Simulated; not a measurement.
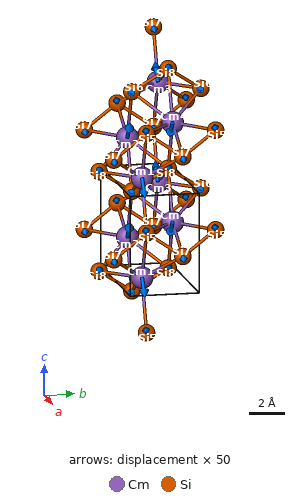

This is a relaxation of crystalline CmSi (built on the FeB type) (coarse preliminary run). The starting structure is drawn; blue arrows show the displacements (the part carried along by the change of the cell is left out), magnified 50 times.

A ball-and-stick model of the cell of the calculation, repeated 1 × 1 × 2 with one cell outlined, seen slightly off an axis.

Case: volume 24.717 Å^3/atom.

Level of theory: DFT PBE, scalar-relativistic, plane waves, PAW.

The input:
```yaml
crystal:
  lattice:
    - [8.1399689179, 0.0, 0.0]
    - [0.0, 4.098715262, 0.0]
    - [0.0, 0.0, 5.9266962021]
  atoms:
    - { symbol: Cm, position: [0.8172458835, 0.25, 0.1226475679], spin: 7.62 }
    - { symbol: Cm, position: [0.3172458835, 0.25, 0.3773524321], spin: 7.62 }
    - { symbol: Cm, position: [0.1827541165, 0.75, 0.8773524321], spin: 7.62 }
    - { symbol: Cm, position: [0.6827541165, 0.75, 0.6226475679], spin: 7.62 }
    - { symbol: Si, position: [-0.0306544752, 0.25, 0.616173672] }
    - { symbol: Si, position: [0.4693455248, 0.25, 0.883826328] }
    - { symbol: Si, position: [1.0306544752, 0.75, 0.383826328] }
    - { symbol: Si, position: [0.5306544752, 0.75, 0.116173672] }
basis:
  ecutwfc: 420
  ecutrho_ratio: 4
kpoints:
  mp_grid: { grid: [4, 4, 4] }
hamiltonian:
  xc: pbe
scf:
  occupations: { method: gaussian, width: 0.05 }
output:
  forces: true
  stress: true
  eigenvalues: true
  populations: true
magnetization:
  spin_polarized: true
relax:
  f_tol: 0.04
  max_steps: 40
  cell: { stress_tol: 0.4, fix: [volume] }
```

Run as
```bash
dft run input.yaml --threads 4 --pin off --max-ram 8192MiB --backend cpu --events-out ev --progress --plain --runs-dir out
```

What happened in the run?

After 1 accepted move (2 points after the start) the energy has fallen by 4.4 meV per cell of the calculation. The largest force component goes from 0.071 to 0.036 eV/Å. The pressure goes from −5.67 to −5.86 GPa. The SCF was repeated once at an unchanged geometry on a basis and grid sized afresh for the cell, which shifted the energy by less than 0.05 meV per cell of the calculation at most. The largest moves relative to the cell, 0.027 Å, are those of Cm1, Cm2, Cm3 and Cm4. Cm1 goes along [1 0 −2]. By element the largest moves are Cm 0.027 Å, Si 0.010 Å. The drawn cell changes at constant volume: a 8.140 → 8.176 Å (+0.4 %), b 4.099 → 4.080 Å (−0.5 %), c 5.927 → 5.928 Å (0.0 %). Among the contacts that change: Cm1–Si5 3.247 → 3.215 Å, Cm1–Si6 3.166 → 3.193 Å, Cm1–Si5 (another image) 3.176 → 3.194 Å, Cm1–Si8 3.105 → 3.113 Å. The space group stays Pnma (No. 62). The run may lie on a higher electronic state than the lowest, so the end point isn't shown to be the ground-state structure. The run took 46 s on 4 threads of Arm Neoverse V2, on a shared host, peak memory 1 GiB.

Limits of the set-up: the k-point mesh is coarse for a cell with partly filled bands.
